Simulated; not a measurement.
C₄H₁₁Al···H₂

```xyz
18

Al   -0.1300    0.0517    0.2559
C    -0.1622    0.3120    2.2172
H    -1.1932    0.2877    2.5980
H     0.3454   -0.5428    2.6929
C     0.5293    1.6090    2.6665
H     0.5603    1.7085    3.7596
H     1.5662    1.6607    2.3095
H     0.0141    2.5000    2.2829
C     1.5944    0.2009   -0.6854
H     1.6591   -0.4739   -1.5483
H     1.7343    1.2184   -1.0789
H     2.4534   -0.0033   -0.0342
C    -1.7985   -0.1915   -0.7641
H    -2.5536   -0.7614   -0.2083
H    -2.2534    0.7851   -0.9858
H    -1.6426   -0.6891   -1.7289
H    -0.2841   -2.6247    0.2533
H     0.4042   -2.6010    0.5423
```

Computed with RKS PBE0-D4/6-31G*.

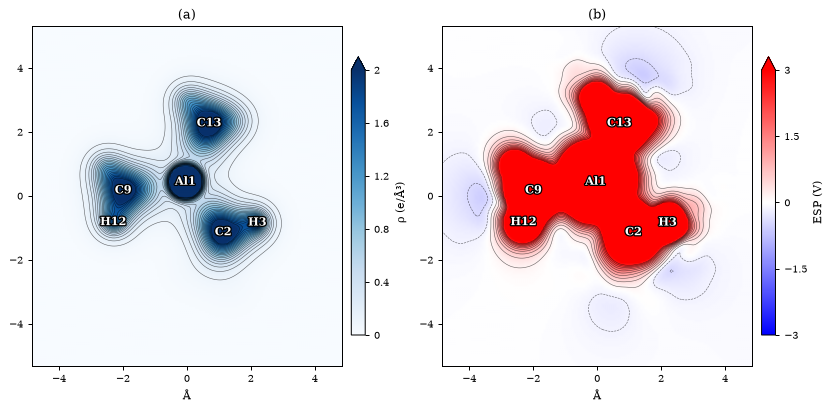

Figure 1. (a) total electron density; (b) molecular electrostatic potential on the plane of atoms C2, Al1 and C13.

Question: What does the map show?

Answer:
- The plane passes through Al, C and H nuclei.
- C–Al (1.97 Å): ρ is about 0.7 e/Å³ halfway.
- C–H (1.10 Å): ρ at the midpoint is about 1.9 e/Å³.
- Outside the dense part of the complex the potential is most negative (−0.6 V) near C13.

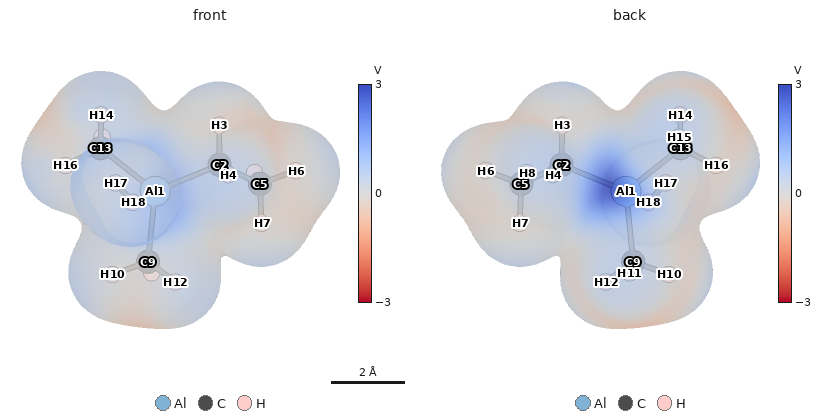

Figure 2. The electrostatic potential painted on the density surface at 0.002 e/bohr³, seen from the front and from behind; red is negative and blue positive.

Question: Describe the electrostatic potential map.

Answer: The most negative region (about −0.5 V, or −12 kcal/mol for a unit charge) lies over C9 and C13, the most positive (about +2.4 V, or +55 kcal/mol for a unit charge) over Al1.

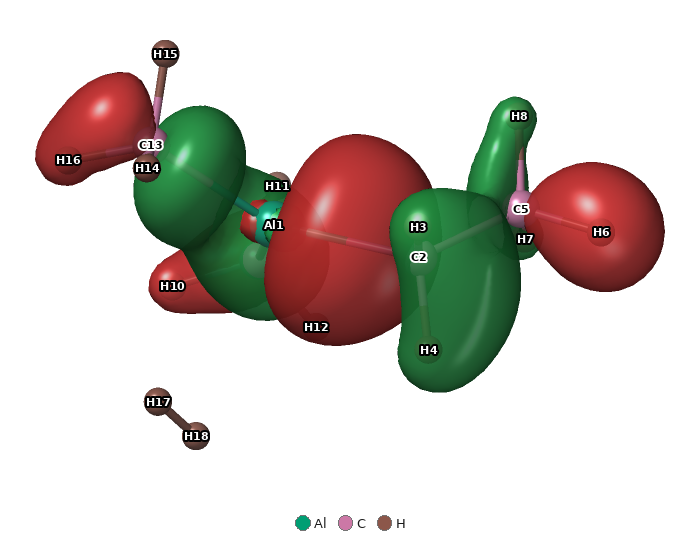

Figure 3. The HOMO at ±0.1 Å⁻³ᐟ² (green and red are the two phases), seen from one side.

Question: Describe this orbital and give its energy.

Answer: Its weight (Hirshfeld) is mainly on C2 (about 40 %), Al1 (about 20 %), C13 (about 10 %), C9 (about 10 %) and C5 (about 10 %). Its energy is −6.83 eV.

The PBE0-D4/6-31G* relaxation behind this (18 atoms in its input) took 1.7 min on 2 threads of Arm Neoverse V2, with a peak memory of 0.25 GiB. Command: `dft run input.yaml --threads 2 --pin off --max-ram 3072MiB --backend cpu --events-out ev --progress --plain --runs-dir out`. The host was shared, and the program was a development build.
